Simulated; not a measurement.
## TaSe2: single-point calculation

System: TaSe2 (slab, 6 atoms in the cell).
Method: DFT, PBE, dispersion d3bj, plane waves, PAW, no spin polarisation.

Figures and captions count atoms from 1; the log counts them from 0 in places.

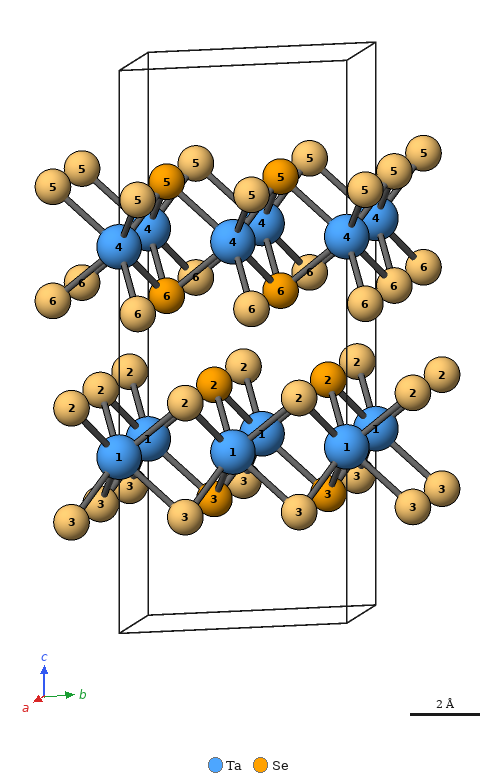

Fig. 1: The structure as given in the input (ball-and-stick view of the 1 × 2 repeat of the cell, with the vacuum cut short, seen slightly off an axis; neighbours outside the cell are drawn fainter; atoms are numbered from 1 in the order of the input). Near neighbours in the crystal (not all of them lie inside the picture): Ta has 6 Se at 2.59 to 2.61 Å; Se has 3 Ta at 2.59 to 2.61 Å.

Summary

| quantity | value |
| --- | --- |
| outcome | converged |
| electrons treated | 90 |
| free energy | −41747.9749 eV |
| Fermi energy | 3.412 eV |
| gap on the k-point mesh | none (metallic) |
| largest force (length of the vector) | 0.001 eV/Å |
| hardware | 1 thread of Arm Neoverse V1, 24 GiB of memory available, shared host |
| wall time | 73 s |
| peak memory | 0.86 GiB |

Notes

Settings chosen away from the usual ones: crystal.symmetry set to {"detect": false}. Spin–orbit coupling is left out, which matters for Ta.

Input file
```yaml
crystal:
  lattice:
    - [3.4364948596, 0.0, 0.0]
    - [-1.7182474298, 2.9760918484, 0.0]
    - [0.0, 0.0, 24.22136928]
  atoms:
    - { symbol: Ta, position: [0.0, 0.0, 0.2554861715] }
    - { symbol: Se, position: [0.3333333333, 0.6666666667, 0.3243700704] }
    - { symbol: Se, position: [0.3333333333, 0.6666666667, 0.1857863586] }
    - { symbol: Ta, position: [1.0, 2.0, 0.5110351956] }
    - { symbol: Se, position: [0.6666666667, 1.3333333333, 0.5807333986] }
    - { symbol: Se, position: [0.6666666667, 1.3333333333, 0.4421505296] }
  symmetry: { detect: false }
basis:
  ecutwfc: 420
kpoints:
  mp_grid: { grid: [12, 12, 1] }
hamiltonian:
  xc: pbe
  dispersion: d3bj
scf:
  occupations: { method: gaussian, width: 0.1 }
output:
  forces: true
  eigenvalues: true
efield:
  axis: 3
  dipole_correction: true
  ramp_width: 0.04
```

Command:
```bash
dft run input.yaml --threads 1 --pin off --max-ram 3072MiB --backend cpu --events-out ev --progress --plain --runs-dir out
```

Output
```
Engine: dft, aarch64-unknown-linux-gnu
Pseudopotentials: kind: paw
Pseudopotential: Ta, paw, valence charge 13, recommended cutoff 420 eV (normal), Ta.paw
Pseudopotential: Se, paw, valence charge 16, recommended cutoff 420 eV (normal), Se.paw
Functional definition: PBE
  parameter kappa = 0.804
  parameter beta = 0.06672455060314922
  exchange = pbe_x(kappa = kappa, mu = beta*pi^2/3)
  correlation = pbe_c(beta = beta)
Crystal: 6 atoms, lattice volume = 247.720 Å³
Basis set: ecut = 420 eV, 4821 PW (Γ), exchange–correlation on 48×48×324 points (8 copies of the dense FFT grid, shifted against one another)
Bands: 54, of which v1, the nominal top of the filled ones, is band 45 counted from 1 (44 counted from 0)
Symmetry: 1 space group operations
k-points: 74 of 144 (time reversal used)
Non-local potential: Ta, projectors of the file, l = 0: 3, l = 1: 2, l = 2: 2, l = 3: 1
Non-local potential: Se, projectors of the file, l = 0: 2, l = 1: 2, l = 2: 3, l = 3: 1
PAW form: soft (Blöchl's): semilocal exchange-correlation on the pseudo side does not see the compensation charge
PAW one-centre angular grid: Ta, 590 points (default); XC on 64 Gauss nodes
PAW one-centre angular grid: Se, 590 points (default); XC on 64 Gauss nodes
Initial density: superposition of atomic densities (neutral atoms: chi_scale 0, normalization atom), corrected by the library's trained network
Initial wavefunctions: pseudopotential atomic-orbital guess
Functional: x = pbe(κ = 0.804, μ = 0.2195149727645171), c = pbe(β = 0.06672455060314922)
SCF iter   1: F=—  HF=-41747.977552 eV  |F-HF|=—  |Δ(HF+E_count)|=         —  Δρ=3.27e-3  dr2=1.64e-1  ethr=1.77e-3  p=0.000 e·Å  D=5.06e-6 V/Å  ΔV_dip=-0.00 eV  dr2_dipole=3.25e-8  V_vac-E_F(+/−)=4.88/4.88 eV  ⟨swp⟩=7.5  Hψ=15572  notcnv=0  defer=26
efield: sawtooth ramp at fractional position 0.8633 (placed from the atoms, in the widest stretch of the axis that holds none; the zero of the levels goes with the place), width 0.0400; the density the first Hamiltonian is built on has a dipole p = 0.000 e·Å; the dipole correction subtracts the counter field D = 5.06e-6 V/Å, which shifts the + side's vacuum level by -0.00 eV against the − side's; the planar-averaged density in the ramp window peaks in size at 4.1e-5 e/Å³
preconditioner: auto → LDOS  [metal: Δε(μ)=0.007 eV  Ē_g=8.364 eV  σ=0.100 eV  W_gap=0.04  n_scr=58 (ndim 8)  ℏωp=13.8 eV  f_vac=0.479  D(μ)=5.37/eV (n_scr^D=14)  β→1.0]
SCF iter   2: F=—  HF=-41747.977442 eV  |F-HF|=—  |Δ(HF+E_count)|=   1.10e-4  Δρ=1.53e-3  dr2=1.33e-2  ethr=1.82e-4  p=-0.000 e·Å  D=-1.75e-5 V/Å  ΔV_dip=0.00 eV  dr2_dipole=5.23e-8  V_vac-E_F(+/−)=5.51/5.51 eV  ⟨swp⟩=2.0  Hψ=5995  notcnv=0  defer=167
SCF iter   3: F=—  HF=-41747.975270 eV  |F-HF|=—  |Δ(HF+E_count)|=   2.17e-3  Δρ=6.62e-4  dr2=3.83e-3  ethr=1.48e-5  p=0.000 e·Å  D=2.79e-5 V/Å  ΔV_dip=-0.00 eV  dr2_dipole=7.00e-8  V_vac-E_F(+/−)=5.36/5.36 eV  ⟨swp⟩=2.9  Hψ=6937  notcnv=0  defer=167
SCF iter   4: F=—  HF=-41747.974874 eV  |F-HF|=—  |Δ(HF+E_count)|=   3.96e-4  Δρ=2.02e-4  dr2=4.18e-4  ethr=4.25e-6  p=-0.000 e·Å  D=-1.01e-5 V/Å  ΔV_dip=0.00 eV  dr2_dipole=8.40e-8  V_vac-E_F(+/−)=5.39/5.39 eV  ⟨swp⟩=2.0  Hψ=4716  notcnv=0  defer=167
SCF iter   5: F=—  HF=-41747.974875 eV  |F-HF|=—  |Δ(HF+E_count)|=   1.12e-6  Δρ=5.92e-5  dr2=1.54e-5  ethr=4.64e-7  p=0.000 e·Å  D=1.73e-5 V/Å  ΔV_dip=-0.00 eV  dr2_dipole=2.33e-9  V_vac-E_F(+/−)=5.40/5.40 eV  ⟨swp⟩=2.0  Hψ=4662  notcnv=0  defer=167
SCF iter   6: F=—  HF=-41747.974873 eV  |F-HF|=—  |Δ(HF+E_count)|=   1.67e-6  Δρ=2.02e-5  dr2=1.69e-6  ethr=1.72e-8  p=0.000 e·Å  D=4.39e-7 V/Å  ΔV_dip=-0.00 eV  dr2_dipole=1.54e-9  V_vac-E_F(+/−)=5.40/5.40 eV  ⟨swp⟩=2.0  Hψ=6233  notcnv=0  defer=165
SCF iter   7: F=-41747.974873 eV  HF=-41747.974873 eV  |F-HF|=2.04e-8  |Δ(HF+E_count)|=   4.52e-7  Δρ=5.72e-6  dr2=8.82e-8  ethr=1.11e-10  p=0.000 e·Å  D=6.66e-6 V/Å  ΔV_dip=-0.00 eV  dr2_dipole=4.52e-14  V_vac-E_F(+/−)=5.40/5.40 eV  ⟨swp⟩=10.8  Hψ=21593  notcnv=0
SCF 1 converged in 7 iterations: F = -41747.974873 eV  dr2 = 8.82e-8
  greatest PAW one-centre occupation: 1.000 electrons in one spin orbital (limit 2), on the Se atom at site 1 (counted from 0), in its partial waves of l = 2
```

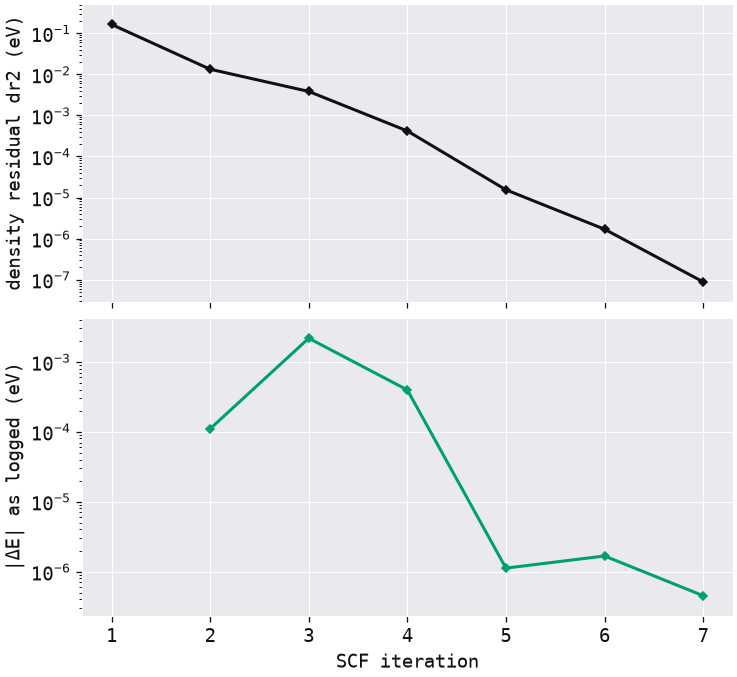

Fig. 2: Convergence of the self-consistent field: density residual dr2 and size of the energy change against the SCF iteration. The residual falls at every step.

```
SCF converged after 7 iterations
Free energy (F): -41747.974873 eV
Harris-Foulkes:  -41747.974873 eV  (|F-HF|=2.04e-8)
Internal energy: -41747.948543 eV  (E = F + TS)
E sigma→0 (E₀):  -41747.961708 eV
Entropy (-TS):   -0.026331 eV (-4.388 meV/atom)
Fermi energy:    3.412024 eV
Dipole field:    D = 0.000006 V/Å  (p = 0.000009 e·Å, saw-weighted, corrected)
Work function:   Φ+ = 5.4027 eV   Φ− = 5.4029 eV
Levels:          The Fermi level and band energies are counted from a zero that moves with the ramp; work functions are not
--- Per-component energies (eV) ---
  E_band       = -2441.269268
  E_kinetic    = 1208.354763
  E_local      = -85533.240760  (includes V_loc(G=0)·N_el)
  E_nonlocal   = -2354.631933
  E_hartree    = 42195.635992
  E_xc         = -855.600496
  E_vxc        = -803.274746  (∫ρ·V_xc dr)
  E_paw        = -24438.068917  (= ΣΔE_a)
  E_vpaw       = 650.252677  (= ΣTr[D̂ρ^β])
  E_aug_tail   = -0.001990  (compensation charges beyond the density's cutoff)
  E_efield     = 0.000000  (sawtooth field / dipole correction)
  E_vefield    = -0.000000  (∫n·V_field dr)
  E_ewald      = 28031.918421
  E_disp       = -2.313622  (pairwise vdW)
  E_smearing   = -0.026331  (= −TS)
  E_closure    = -0.000000  (closes the sum)
  Σ components = -41747.974873   (vs F -41747.974873, Δ=0.00e0)
--- Forces (eV/Å), atoms counted from 1 ---
  atom   1  Ta    -0.00000002     0.00000007    -0.00088398
  atom   2  Se    -0.00000003    -0.00000001     0.00047128
  atom   3  Se     0.00000024     0.00000003     0.00138669
  atom   4  Ta     0.00000001    -0.00000008     0.00029546
  atom   5  Se    -0.00000020    -0.00000002    -0.00092863
  atom   6  Se    -0.00000001     0.00000001    -0.00033461
  max |Σ_I F_I| component: 6.21e-6 eV/Å
--- Band table (eV; the first three rows and the last of 74) ---
  k-point 0: bands = ["-64.6402", "-64.6402", "-43.8638", "-43.8638", "-43.8635", "-43.8635", "-43.8514", "-43.8514", "-43.8510", "-43.8510", "-43.8454", "-43.8451", "-43.7122", "-43.7122", "-43.7122", "-43.7122", "-43.6868", "-43.6868", "-43.6868", "-43.6868", "-43.6756", "-43.6755", "-31.1434", "-31.1433", "-31.0688", "-31.0688", "-31.0688", "-31.0688", "-10.8748", "-10.6171", "-9.6664", "-9.3693", "-2.5804", "-1.7733", "1.1438", "1.4565", "1.4565", "1.4976", "1.4976", "2.4856", "2.5383", "2.5383", "2.5673", "2.5673", "3.8825", "4.5999", "6.4898", "6.4898", "6.6674", "6.6674", "6.7062", "6.7062", "6.8089", "6.8089"]
  k-point 1: bands = ["-64.6396", "-64.6396", "-43.8638", "-43.8637", "-43.8635", "-43.8634", "-43.8514", "-43.8514", "-43.8511", "-43.8510", "-43.8454", "-43.8451", "-43.7122", "-43.7122", "-43.7121", "-43.7120", "-43.6869", "-43.6869", "-43.6868", "-43.6868", "-43.6755", "-43.6754", "-31.1403", "-31.1403", "-31.0835", "-31.0835", "-31.0722", "-31.0722", "-10.7868", "-10.5293", "-9.6215", "-9.3341", "-2.4634", "-1.6599", "0.9996", "1.1220", "1.1891", "1.5273", "1.5794", "2.0249", "2.3637", "2.4129", "2.4641", "2.7536", "3.8451", "4.3932", "6.3786", "6.4389", "6.5062", "6.5112", "6.6688", "6.6729", "6.7678", "6.9305"]
  k-point 2: bands = ["-64.6380", "-64.6380", "-43.8638", "-43.8635", "-43.8633", "-43.8629", "-43.8516", "-43.8515", "-43.8512", "-43.8510", "-43.8451", "-43.8448", "-43.7122", "-43.7122", "-43.7116", "-43.7116", "-43.6870", "-43.6870", "-43.6869", "-43.6868", "-43.6753", "-43.6752", "-31.1320", "-31.1320", "-31.1233", "-31.1233", "-31.0813", "-31.0813", "-10.5355", "-10.2803", "-9.4931", "-9.2348", "-2.1375", "-1.3489", "0.3099", "0.4034", "0.7125", "1.3648", "1.6880", "1.7978", "2.0008", "2.0424", "2.1299", "2.7076", "3.6417", "3.9107", "5.9498", "6.2530", "6.3215", "6.3947", "6.5213", "6.8933", "7.1685", "7.3724"]
  k-point 73: bands = ["-64.6315", "-64.6315", "-43.8638", "-43.8636", "-43.8617", "-43.8613", "-43.8522", "-43.8518", "-43.8515", "-43.8509", "-43.8441", "-43.8439", "-43.7122", "-43.7121", "-43.7097", "-43.7097", "-43.6877", "-43.6876", "-43.6871", "-43.6871", "-43.6743", "-43.6743", "-31.2832", "-31.2832", "-31.1187", "-31.1186", "-31.0976", "-31.0976", "-9.2164", "-9.0829", "-8.8324", "-8.7795", "-2.3285", "-2.2780", "-1.2501", "-0.8909", "-0.2274", "-0.2272", "0.8097", "0.9445", "1.3564", "2.1577", "2.3884", "2.5970", "2.9475", "3.1434", "6.5982", "6.6330", "6.8518", "6.9462", "7.1882", "7.6277", "8.0406", "8.0781"]
```

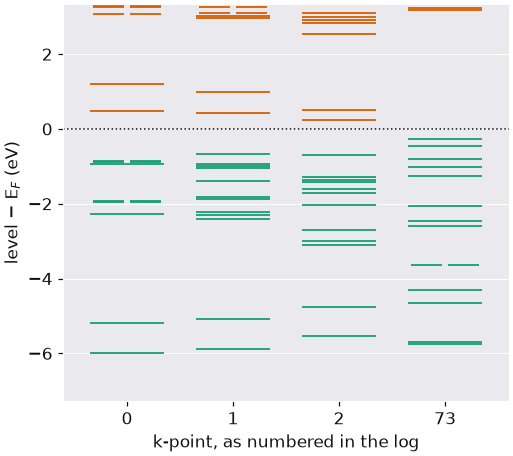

Fig. 3: Kohn–Sham levels near the Fermi level (dotted) at the few k-points that the log prints; levels within 0.02 eV of each other stand side by side. The system is metallic on the full mesh.
